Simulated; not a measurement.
## CO$_{2}$: single-point calculation

- system: CO$_{2}$
- method: RHF/def2-SVPD

Figures and captions count atoms from 1; the log counts them from 0 in places.

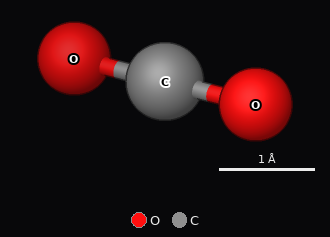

*The structure as given in the input (ball-and-stick view, seen at a tilt).*

Input
```yaml
crystal:
  periodic: [false, false, false]
  atoms:
    - { symbol: O, position_ang: [0.017915, 0.020835, 1.26176] }
    - { symbol: C, position_ang: [0.021644, 0.065428, 2.399855] }
    - { symbol: O, position_ang: [0.025086, 0.110186, 3.53589] }
basis:
  gaussian: { orbitals: def2-SVPD }
hamiltonian:
  xc: hf
output:
  forces: true
```

Run as:
```bash
dft run input.yaml --threads 1 --pin off --max-ram 2560MiB --backend cpu --events-out ev --progress --plain --runs-dir out
```

Output
```
Engine: dft, aarch64-unknown-linux-gnu
Functional definition: HF
  exchange = exact_x
  correlation = 0
648 factors; integrals over basis functions are off by at most 1.2e-3 eV
mean field evaluation 1: about -5099.7000 eV, gradient 3.8e1 eV
mean field evaluation 2: about -5099.7065 eV, gradient 3.8e1 eV
mean field evaluation 4: about -5102.1163 eV, gradient 2.1e0 eV
mean field evaluation 8: about -5102.1310 eV, gradient 6.9e-5 eV
mean field -5102.13104587 eV, -187.4998575869 hartree, gradient 2.5e-5 eV, S^2 0.000000; 0 other end points of the search recorded, 0 dependent functions left out
the calculation of the forces begins
reference -5102.13104587 eV, -187.4998575869 hartree; 11, 11 occupied and 55, 55 virtual orbitals, 648 factors
Total energy: -5102.13104587 eV, -187.4998575869 hartree
Atom 0 at     0.017915     0.020835     1.261760 Å, force     0.001655     0.002469     0.093205 eV/Å
Atom 1 at     0.021644     0.065428     2.399855 Å, force    -0.003406    -0.006471    -0.224876 eV/Å
Atom 2 at     0.025086     0.110186     3.535890 Å, force     0.001751     0.004002     0.131671 eV/Å
Dipole moment:     0.000118     0.000035     0.003295 e Å
```

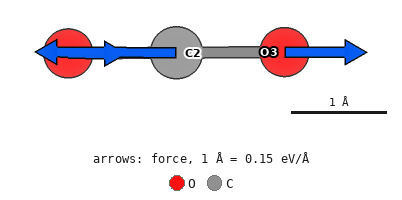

*Forces on the atoms as blue arrows (ball-and-stick view, seen at an oblique angle; atoms are numbered from 1 in the order of the input).*

The largest act on C2 (0.22 eV/Å); O3 (0.13 eV/Å); O1 (0.09 eV/Å). The geometry is not a stationary point of this energy.

Results in brief

| quantity | value |
| --- | --- |
| outcome | converged |
| total energy | −5102.1310 eV |
| mean-field energy | −5102.1310 eV |
| largest force (length of the vector) | 0.225 eV/Å |
| hardware | 1 thread of Arm Neoverse V2, 112 GiB of memory available, shared host |
| peak memory | 0.084 GiB |

Cost: the run behind this (3 atoms in its input) took 0.41 s (wall time) on one thread of Arm Neoverse V2. The machine was shared, and the program was a development build.
